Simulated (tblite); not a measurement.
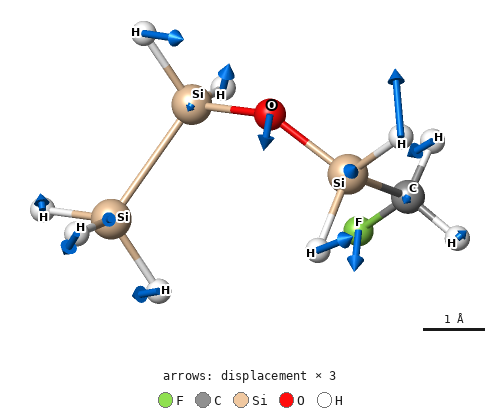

This is a relaxation of CH₉FOSi₃. The starting structure is drawn; blue arrows show the displacements, 3 times their true length. The two geometries are superimposed by the best rigid fit.

The picture is a ball-and-stick view, seen face on.

Computed with tblite 0.8.0, GFN2-xTB geometry optimisation, gas phase. 

Which element moves most?

Hydrogen: up to 0.42 Å, against 0.26 Å for fluorine.

What happened in the run?

The energy falls by 0.254 eV in 71 geometry steps. The largest move after the best rigid fit is that of an H atom, 0.42 Å. By element the largest moves are H 0.42 Å, F 0.26 Å, O 0.21 Å, Si 0.12 Å, C 0.05 Å. Among the contacts that change: C–Si 1.863 → 1.917 Å, O–Si 1.645 → 1.607 Å, H–Si 1.498 → 1.471 Å, C–F 1.365 → 1.385 Å. Bond angles that change, for instance: Si–O–Si 139.7° → 154.3°, H–Si–H 106.3° → 115.4°, O–Si–H 108.9° → 100.5°.

Time and hardware: the GFN2-xTB geometry optimisation behind this (15 atoms in its input) took 0.48 s of wall time on one thread of Arm Neoverse V1, with a peak memory of 0.18 GiB. The host was shared, so the time is rough.
